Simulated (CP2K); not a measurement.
# A workflow on CH4AlNS (SMILES [NH2][AlH][CH]=S)

We compute a structure relaxation (singlet CH4AlNS, GFN1-xTB), then energy and gradient (triplet CH4AlNS, GFN1-xTB), then a geometry optimisation (triplet CH4AlNS, GFN1-xTB) of CH4AlNS. 

The results are computed with CP2K 2026.2.

2 further runs of the same task are left out: 2 set aside as unsound or not needed.

## (1) The system as given

The species is CH4AlNS (8 atoms), meant as a singlet with charge 0. As SMILES, `[NH2][AlH][CH]=S`. Geometry: a GFN2-xTB relaxation, a rough one for these elements and not checked as a minimum. This is one conformer, not always the lowest. The run starts from this shape.

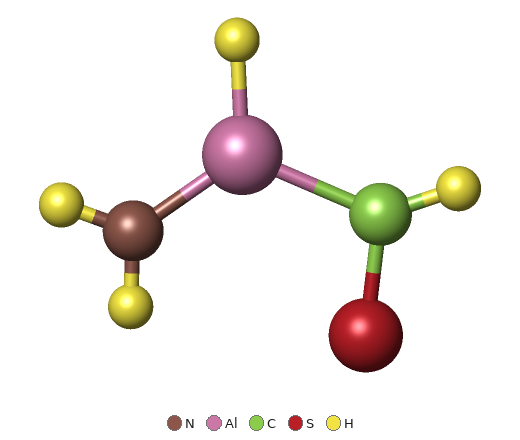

The structure, seen from a chosen angle (nitrogen brown, aluminium pink, carbon green, sulfur red, hydrogen yellow).

## (2) A structure relaxation at GFN1-xTB (run 1)

qs.inp

```
&GLOBAL
 PROJECT qs
 RUN_TYPE GEO_OPT
 PRINT_LEVEL LOW
&END GLOBAL

&FORCE_EVAL
 METHOD QS
 &DFT
  CHARGE 0
  MULTIPLICITY 1
  &QS
   METHOD XTB
   EPS_DEFAULT 1.0E-10
   &XTB
    GFN_TYPE 1
    CHECK_ATOMIC_CHARGES F
   &END XTB
  &END QS
  &POISSON
   PERIODIC NONE
   POISSON_SOLVER ANALYTIC
  &END POISSON
  &SCF
   SCF_GUESS ATOMIC
   EPS_SCF 1.0E-06
   MAX_SCF 80
   &DIAGONALIZATION
    ALGORITHM STANDARD
   &END DIAGONALIZATION
   &MIXING
    METHOD BROYDEN_MIXING
    ALPHA 0.2
    NBUFFER 8
   &END MIXING
  &END SCF
  &PRINT
   &MOMENTS
    PERIODIC F
    REFERENCE COM
    MAX_MOMENT 1
   &END MOMENTS
   &MULLIKEN OFF
   &END MULLIKEN
   &HIRSHFELD OFF
   &END HIRSHFELD
  &END PRINT
 &END DFT
 &SUBSYS
  &CELL
   ABC [angstrom] 15.7 16.3 14.6
   PERIODIC NONE
  &END CELL
  &COORD
   UNIT bohr
   N     -1.5786016     2.3046155     1.1273161
   Al     1.1508999     0.4180074     0.6755204
   C      1.0838146    -2.6756821    -1.4901624
   S     -1.7649853    -2.8408442    -2.6886267
   H     -1.6607669     3.8636018     2.2351114
   H     -3.3068884     2.0417546     0.3359177
   H      3.6980240     1.0629143     1.8798240
   H      2.3785227    -4.1743861    -2.0749004
  &END COORD
  &TOPOLOGY
   &CENTER_COORDINATES
   &END CENTER_COORDINATES
  &END TOPOLOGY
 &END SUBSYS
&END FORCE_EVAL

&MOTION
 &GEO_OPT
  OPTIMIZER BFGS
  MAX_ITER 100
  MAX_FORCE 4.5E-04
  RMS_FORCE 3.0E-04
 &END GEO_OPT
 &PRINT
  &TRAJECTORY
   &EACH
    GEO_OPT 1
   &END EACH
  &END TRAJECTORY
  &FORCES ON
   &EACH
    GEO_OPT 1
   &END EACH
  &END FORCES
  &RESTART OFF
  &END RESTART
  &RESTART_HISTORY OFF
  &END RESTART_HISTORY
 &END PRINT
&END MOTION
```

Run with:

```console
$ OMP_NUM_THREADS=1 cp2k.psmp -i qs.inp -o qs.out
```

The log of the run:

```text
CP2K| version string:                                       CP2K version 2026.2
[...]
 GLOBAL| Method name                                                        CP2K
[...]
 GLOBAL| Run type                                                        GEO_OPT
[...]
                             - Atoms:                                          8
[...]
                             - Spherical basis functions:                     34
[...]
 Number of electrons:                                                         22
[...]
     1 NoMix/Diag. 0.20E+00    0.0     0.72086118       -12.2916957769 -1.23E+01
[...]
  *** SCF run converged in    50 steps ***
[...]
 ENERGY| Total FORCE_EVAL ( QS ) energy [hartree]            -12.392793650014129
[...]
 OPT| Step number                                                              0
[...]
 OPT| Total energy [hartree]                                      -12.3927936500
[...]
 OPT| Step number                                                             10
[...]
 OPT| Total energy [hartree]                                      -12.3974783802
[...]
 OPT| Step number                                                             11
[...]
 OPT| Total energy [hartree]                                      -12.3974786564
[...]
 ***                    GEOMETRY OPTIMIZATION COMPLETED                      ***
[...]
    19 Broy./Diag. 0.20E+00    0.0     0.00000050       -12.3974790212 -7.15E-07
  *** SCF run converged in    19 steps ***
[...]
 TB_DIPOLE| Moment [Debye]          0.46696005       0.28026652       0.43726486
 TB_DIPOLE| Derivative [a.u.]       0.00000000       0.00000000       0.00000000
 ENERGY| Total FORCE_EVAL ( QS ) energy [hartree]            -12.397479021217318
[...]
```

Run time: 0.6 s. Hardware: 1 thread of Arm Neoverse V2, shared host.

The path in brief:

| step | energy from the first frame kept (eV) | largest force (eV/Å) |
| --- | --- | --- |
| 1 | 0.0000 | 0.4169 |
| 2 | -0.0557 | 0.5627 |
| 3 | -0.0621 | 0.3121 |
| 4 | -0.0662 | 0.0727 |
| 5 | -0.0669 | 0.0584 |
| 6 | -0.0676 | 0.0440 |
| 7 | -0.0679 | 0.0595 |
| 8 | -0.0682 | 0.0469 |
| 9 | -0.0684 | 0.0252 |
| 10 | -0.0685 | 0.0133 |
| 11 | -0.0685 | 0.0096 |
| 12 | -0.0685 | 0.0096 |

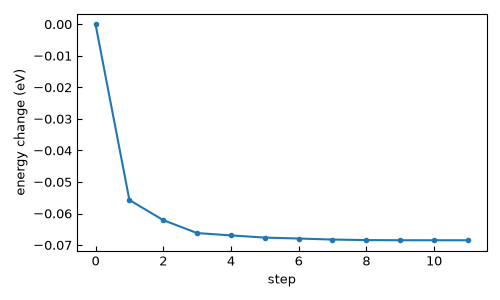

Energy along the run.

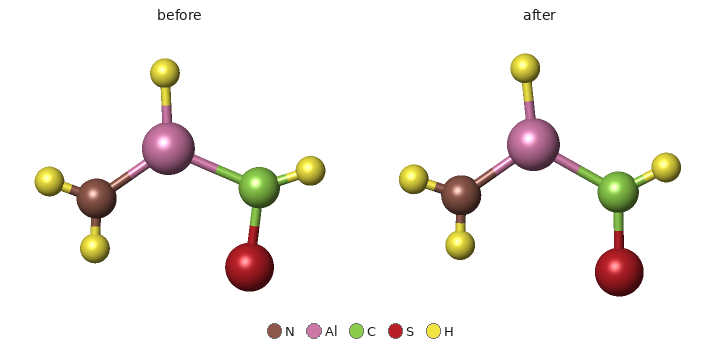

Before and after, at one scale.

After the run. Bond lengths: N1–Al2 1.787 Å, Al2–C3 1.965 Å, C3–S4 1.632 Å, N1–H5 1.011 Å, N1–H6 1.012 Å, Al2–H7 1.555 Å, C3–H8 1.094 Å. Angles: N1–Al2–C3 115.3°, Al2–C3–S4 120.1°, N1–Al2–H7 119.2°, C3–Al2–H7 125.4°, Al2–N1–H5 126.0°, Al2–N1–H6 126.5°, Al2–C3–H8 123.1°, S4–C3–H8 116.8°, H5–N1–H6 107.5°.

## (3) The triplet: energy and gradient at GFN1-xTB (run 2)

job.inp

```
&GLOBAL
    PROJECT_NAME job
    RUN_TYPE ENERGY_FORCE
    PRINT_LEVEL MEDIUM
&END

&FORCE_EVAL
    METHOD QUICKSTEP
    &DFT
        CHARGE 0
        MULTIPLICITY 3
        SPIN_POLARIZED T
        &QS
            METHOD XTB
            EPS_DEFAULT 1.0E-10
            &XTB
                GFN_TYPE 1
                CHECK_ATOMIC_CHARGES F
            &END
        &END
        &POISSON
            PERIODIC NONE
            POISSON_SOLVER ANALYTIC
        &END
        &SCF
            SCF_GUESS ATOMIC
            EPS_SCF 1.0E-06
            MAX_SCF 150
            ADDED_MOS 4
            &DIAGONALIZATION
                ALGORITHM STANDARD
            &END
            &MIXING
                METHOD DIRECT_P_MIXING
                ALPHA 0.4
            &END
        &END
        &PRINT
            &MOMENTS
                PERIODIC F
                REFERENCE COM
                MAX_MOMENT 1
            &END
            &MO ON
                ENERGIES T
                OCCUPATION_NUMBERS T
                NDIGITS 6
                &EACH
                    QS_SCF 0
                &END
                ADD_LAST NUMERIC
            &END
            &HIRSHFELD OFF
            &END
        &END
    &END
    &SUBSYS
        &CELL
            ABC [angstrom] 15.7 16.1 14.7
            PERIODIC NONE
        &END
        &COORD
            UNIT bohr
            N     13.1490394    17.8303332    15.1389928
            Al    15.9070663    15.9314155    14.6983522
            C     15.4651860    12.9760595    12.4927508
            S     12.7542359    12.4690933    11.1110416
            H     13.0237997    19.3956330    16.2281592
            H     11.4202669    17.5179936    14.3822803
            H     18.4136803    16.7139624    16.0159845
            H     16.9769367    11.6186806    12.1064208
        &END
        &TOPOLOGY
            &CENTER_COORDINATES
            &END
        &END
    &END
    &PRINT
        &FORCES ON
        &END
    &END
&END
```

Run with:

```console
$ OMP_NUM_THREADS=1 cp2k.psmp job.inp > job.out
```

The log of the run:

```text
CP2K| version string:                                       CP2K version 2026.2
[...]
 GLOBAL| Method name                                                        CP2K
[...]
 GLOBAL| Run type                                                   ENERGY_FORCE
[...]
                             - Atoms:                                          8
[...]
                             - Spherical basis functions:                     34
[...]
 Number of electrons:                                                         12
[...]
     1 P_Mix/Diag. 0.40E+00    0.0     0.61575874       -12.2571921652 -1.23E+01
[...]
    16 DIIS/Diag.  0.32E-06    0.0     0.00000032       -12.3375990169 -1.63E-12
  *** SCF run converged in    16 steps ***
[...]
 TB_DIPOLE| Moment [Debye]          0.42795790       0.49376790       0.56089268
 TB_DIPOLE| Derivative [a.u.]       0.00000000       0.00000000       0.00000000
[...]
 ENERGY| Total FORCE_EVAL ( QS ) energy [hartree]            -12.337599016916618
 FORCES| Atomic forces [hartree/bohr]
 FORCES|   Atom     x               y               z               |f|
 FORCES|      1 -1.03887970E-03  7.84685071E-04 -4.25792893E-04   1.36978147E-03
 FORCES|      2 -1.51319955E-03 -4.10598382E-03 -3.23837290E-03   5.44388970E-03
 FORCES|      3  2.93337943E-02 -3.24644570E-04  1.06374219E-02   3.12046732E-02
 FORCES|      4 -2.76164361E-02  5.25489260E-04 -1.00625239E-02   2.93972460E-02
 FORCES|      5  7.72922318E-04 -2.46042027E-04  3.42745369E-04   8.80579341E-04
 FORCES|      6  4.09241895E-04 -6.35448525E-04 -1.11854728E-04   7.64058399E-04
 FORCES|      7 -2.19370086E-03 -2.48086877E-03 -2.42321490E-03   4.10353552E-03
 FORCES|      8  1.84625776E-03  6.48281338E-03  5.28159203E-03   8.56333763E-03
 FORCES| Sum     3.46944695E-17 -7.63278329E-17  1.11022302E-16
 FORCES| Total atomic force                                       1.39124390E-16
[...]
```

Run time: 0.3 s. Hardware: 1 thread of Arm Neoverse V2, shared host.

## (4) The triplet: a structure relaxation at GFN1-xTB (run 3)

run.inp

```
&FORCE_EVAL
 METHOD Quickstep
 &DFT
  MULTIPLICITY 3
  SPIN_POLARIZED T
  &QS
   METHOD XTB
   EPS_DEFAULT 1.0E-10
   &XTB
    GFN_TYPE 1
    CHECK_ATOMIC_CHARGES F
   &END XTB
  &END QS
  &POISSON
   PERIODIC NONE
   POISSON_SOLVER ANALYTIC
  &END POISSON
  # SCF settings
  &SCF
   SCF_GUESS ATOMIC
   EPS_SCF 1.0E-06
   MAX_SCF 150
   ADDED_MOS 4
   &DIAGONALIZATION
    ALGORITHM STANDARD
   &END DIAGONALIZATION
   &MIXING
    METHOD DIRECT_P_MIXING
    ALPHA 0.4
   &END MIXING
  &END SCF
  # extra output
  &PRINT
   &MOMENTS
    PERIODIC F
    REFERENCE COM
    MAX_MOMENT 1
   &END MOMENTS
   &MULLIKEN OFF
   &END MULLIKEN
   &HIRSHFELD OFF
   &END HIRSHFELD
  &END PRINT
 &END DFT
 &SUBSYS
  # vacuum box
  &CELL
   ABC 15.7 16.1 14.7
   PERIODIC NONE
  &END CELL
  &COORD
   UNIT bohr
   N     13.1490394    17.8303332    15.1389928
   Al    15.9070663    15.9314155    14.6983522
   C     15.4651860    12.9760595    12.4927508
   S     12.7542359    12.4690933    11.1110416
   H     13.0237997    19.3956330    16.2281592
   H     11.4202669    17.5179936    14.3822803
   H     18.4136803    16.7139624    16.0159845
   H     16.9769367    11.6186806    12.1064208
  &END COORD
  &TOPOLOGY
   &CENTER_COORDINATES
   &END CENTER_COORDINATES
  &END TOPOLOGY
 &END SUBSYS
&END FORCE_EVAL

# ionic moves
&MOTION
 &GEO_OPT
  OPTIMIZER BFGS
  MAX_ITER 100
  MAX_FORCE 4.5E-04
  RMS_FORCE 3.0E-04
 &END GEO_OPT
 &PRINT
  &TRAJECTORY
   &EACH
    GEO_OPT 1
   &END EACH
  &END TRAJECTORY
  &FORCES ON
   &EACH
    GEO_OPT 1
   &END EACH
  &END FORCES
  &RESTART OFF
  &END RESTART
  &RESTART_HISTORY OFF
  &END RESTART_HISTORY
 &END PRINT
&END MOTION

&GLOBAL
 PROJECT_NAME run
 RUN_TYPE GEO_OPT
 PRINT_LEVEL LOW
&END GLOBAL
```

Run with:

```console
$ OMP_NUM_THREADS=1 cp2k.psmp -i run.inp > run.out 2>&1
```

The log of the run:

```text
CP2K| version string:                                       CP2K version 2026.2
 CP2K| Input file name                                                   run.inp

[... 369 lines left out ...]
 OPT| Convergence limit for RMS gradient                            0.0003000000
[... 363 lines left out ...]
  Step     Update method      Time    Convergence         Total energy    Change
[... 344 lines left out ...]
  Core Hamiltonian energy:                                    -12.46377149139644
[... 336 lines left out ...]
  Electronic energy:                                            0.02454128008472
[... 342 lines left out ...]
  Dispersion energy:                                           -0.00256323255685
[... 358 lines left out ...]
 *  \___/     SCF run NOT converged. To continue the calculation regardless,   *
 *    |             please set the keyword IGNORE_CONVERGENCE_FAILURE.         *
[... 5 lines left out ...]
 ===== Routine Calling Stack =====

            7 scf_env_do_scf
            6 qs_energies
            5 qs_forces
            4 cp_eval_at
            3 geoopt_bfgs
            2 cp_geo_opt
            1 CP2K

Program received signal SIGABRT: Process abort signal.

Backtrace for this error:
#0  0x5c6d8b00f957 in ???
#1  0x5c6dab8c4cac in __pthread_kill_implementation
#2  0x5c6dab86bfb7 in raise
#3  0x5c6dab855d37 in abort
#4  0x5c6d8b6e2d83 in ???
#5  0x5c6d8b6e4297 in ???
#6  0x5c6d8c5b99ab in ???
#7  0x5c6d8c5c3c7b in ???
#8  0x5c6d8c43555b in ???
#9  0x5c6d8b2c4d13 in ???
#10  0x5c6d8b0ba0cf in ???
#11  0x5c6d8cb8f98b in ???
#12  0x5c6d8d852a7b in ???
#13  0x5c6d8cb8ed83 in ???
#14  0x5c6d8b996f57 in ???
#15  0x5c6d8b999d0b in ???
#16  0x5c6d8b0b0db3 in ???
#17  0x5c6d8b0aef13 in ???
#18  0x5c6dab856573 in __libc_start_call_main
#19  0x5c6dab856657 in __libc_start_main_impl
#20  0x5c6d8b0af06f in ???
#21  0xffffffffffffffff in ???
```

Wall time 1.2 s (1 thread of Arm Neoverse V2, shared host).

The iterations ended before the threshold was met.

## (5) Summary of results

| quantity | value |
| --- | --- |
| run 1, GFN1-xTB: total energy at the end | -12.39748 Eh |
| run 1, GFN1-xTB: dipole moment (from atomic charges alone) | 0.70 D |
| run 1, GFN1-xTB: dispersion energy | -6.66 kJ/mol |
| triplet, run 2: total energy | -12.33760 Eh |
| triplet, run 2: dipole moment (from atomic charges alone) | 0.86 D |
| triplet, run 2: HOMO energy (highest over α and β) | -8.41 eV |
| triplet, run 2: dispersion energy | -6.66 kJ/mol |
| triplet, run 2: largest force on an atom | 1.605 eV/Å |
| triplet, run 3 | no result (not converged) |

In words: The dipole (run 1, GFN1-xTB) comes from point charges on the atoms alone, without atomic dipoles, so it is partial. The optimisation (run 1, GFN1-xTB) took 11 steps and changed the energy by -0.127 eV. The dipole (triplet, run 2) comes from point charges on the atoms alone, without atomic dipoles, so it is partial. 1 of the 3 runs did not end normally.
